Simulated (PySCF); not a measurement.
## Electronic structure of C2H7F3OSi2 in real space

```yaml
atoms:
  - { symbol: C, position_ang: [2.3238, 0.1661, -0.5667] }
  - { symbol: O, position_ang: [1.0483, 0.7152, -0.3367] }
  - { symbol: Si, position_ang: [-0.0803, 0.1039, 0.7125] }
  - { symbol: Si, position_ang: [-1.9278, 1.5324, 0.6910] }
  - { symbol: C, position_ang: [-0.6300, -1.6550, 0.1110] }
  - { symbol: F, position_ang: [-1.1860, -1.6235, -1.1090] }
  - { symbol: F, position_ang: [-1.5412, -2.1763, 0.9505] }
  - { symbol: F, position_ang: [0.3960, -2.5227, 0.0506] }
  - { symbol: H, position_ang: [2.9085, 0.0904, 0.3675] }
  - { symbol: H, position_ang: [2.8653, 0.8253, -1.2603] }
  - { symbol: H, position_ang: [2.2597, -0.8385, -1.0179] }
  - { symbol: H, position_ang: [0.5010, -0.1335, 2.0713] }
  - { symbol: H, position_ang: [-2.4935, 1.5974, -0.6882] }
  - { symbol: H, position_ang: [-2.9608, 1.0076, 1.6340] }
  - { symbol: H, position_ang: [-1.5007, 2.8939, 1.1320] }
```

Geometry: PBE0-D3(BJ)/def2-SVP.

The calculation used PySCF, PBE0/pcSseg-1, SCF density, gas phase, non-relativistic.

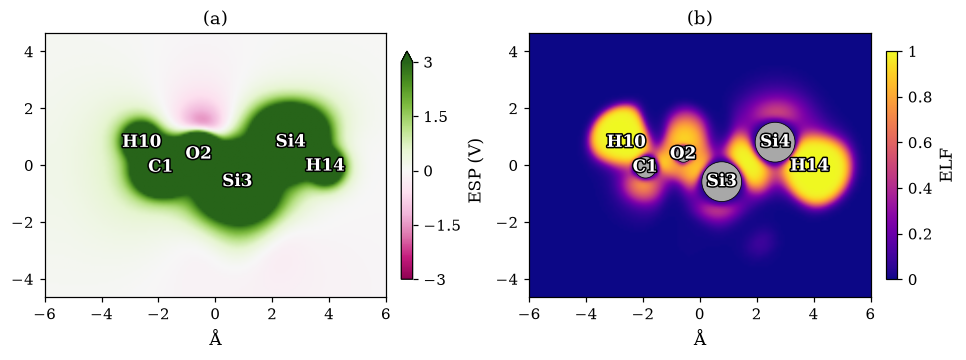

Figure 1. (a) molecular electrostatic potential; (b) ELF on the plane of atoms O2, C1 and H10. Grey discs cover the atomic cores in the ELF map.

Interpret the plot.

Answer. The plane passes through C, O, Si and H nuclei. C–O (1.41 Å): the ELF peaks at about 0.90 between the atoms (a shared but strongly polarised pair). Si–O (1.66 Å): the ELF peaks at about 0.85 between the atoms; a polar covalent bond. Si–Si (2.34 Å): the ELF peaks at about 1 between the atoms, as expected for a shared electron pair. C–H (1.10 Å): the ELF climbs to about 1 towards the hydrogen, as it does in any bond to H; a covalent bond by its length. Si–H (1.49 Å): the ELF climbs to about 1 towards the hydrogen. The ELF also peaks beside O2, away from the bonds: lone-pair regions. In this plane, outside the dense part of the molecule, the potential is most negative (−1.5 V) near O2.

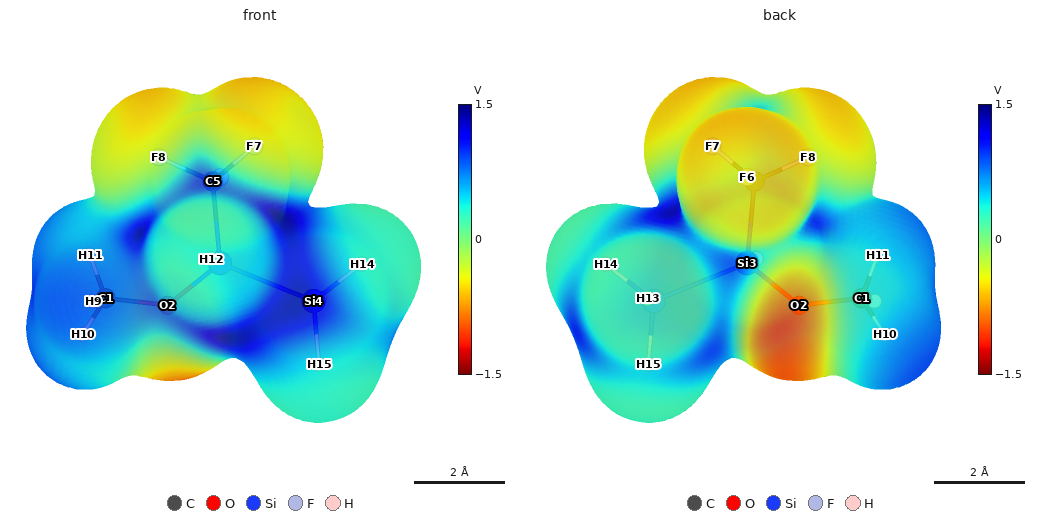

Figure 2. The molecular electrostatic potential painted on the density surface at 0.002 e/bohr³, seen from the front and from behind; red is negative and blue positive.

Describe the electrostatic potential map.

Answer. The most negative region (about −1.0 V) lies over O2, the most positive (about +1.4 V) over Si3 and Si4. O2 is a likely acceptor of a hydrogen bond.

How polar is the molecule by this calculation?

Answer. Its dipole moment is 1.97 D.

Cost: the PBE0/pcSseg-1 NMR shielding run behind this (15 atoms in its input) took 27 s (wall time) on one thread of Arm Neoverse V2, with a peak memory of 1.2 GiB. The host was shared with other jobs.
